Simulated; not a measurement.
Input

```
crystal:
  periodic: [false, false, false]
  atoms:
    - {symbol: C, position_ang: [-0.365517, 1.402820, 0.634685]}
    - {symbol: F, position_ang: [-1.818806, -1.191255, -0.866838]}
    - {symbol: F, position_ang: [0.446754, -1.853516, 0.912423]}
    - {symbol: Ga, position_ang: [-0.570280, -0.592907, 0.228350]}
    - {symbol: O, position_ang: [0.482382, 1.798112, 1.379163]}
    - {symbol: H, position_ang: [-1.075142, 2.096566, 0.134667]}
basis:
  gaussian: {orbitals: def2-TZVPD}
hamiltonian: {xc: pbe0}
output: {forces: true, orbitals: {seedname: orbitals}}
```

Launched as:

```sh
dft run input.yaml --threads 2 --pin off --max-ram 4350MiB --events-out events.jsonl --progress --plain --runs-dir runs
```

Geometry: B3LYP-D3(BJ)/6-311G**.

All numbers below come from isolated molecule in a Gaussian basis; Kohn-Sham density functional theory, functional PBE0.

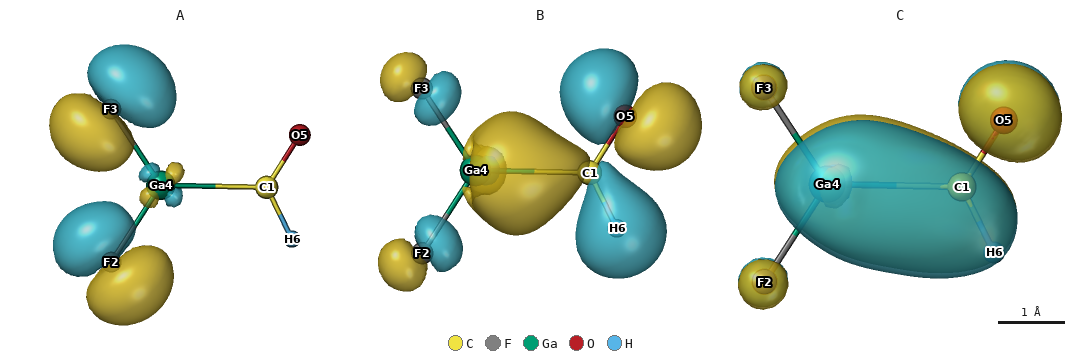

CHF₂GaO (SMILES O=[CH][Ga]([F])[F]). Three frontier orbitals at ±0.1 Å⁻³ᐟ² (yellow and cyan are the two phases), in no order.

### Order the three orbitals by energy and name them.

A is the HOMO−1 (−11.10 eV). It lies mainly on F3 (about 50 %), F2 (about 40 %) and Ga4 (about 5 %); it is symmetric in the molecular plane (an in-plane orbital: σ, lone-pair or in-plane π type); largely a combination of lone pairs on F3 and F2. B is the HOMO (−8.02 eV). Its weight (Hirshfeld) is mainly on O5 (about 45 %), C1 (about 20 %), Ga4 (about 20 %) and H6 (about 10 %); it is symmetric in the molecular plane (an in-plane orbital: σ, lone-pair or in-plane π type). C is the LUMO (−3.05 eV). It lies mainly on C1 (about 35 %), Ga4 (about 35 %) and O5 (about 25 %); it changes sign across the molecular plane (π type); π-bonding across C1–Ga4; π-antibonding (a node) across C1–O5.

### What is the HOMO–LUMO gap?

4.97 eV between the orbital energies.

Run time: the run behind this (6 atoms in its input) took 7.2 s of wall time on 2 threads of Arm Neoverse V1. The host was shared, and the program was a development build.
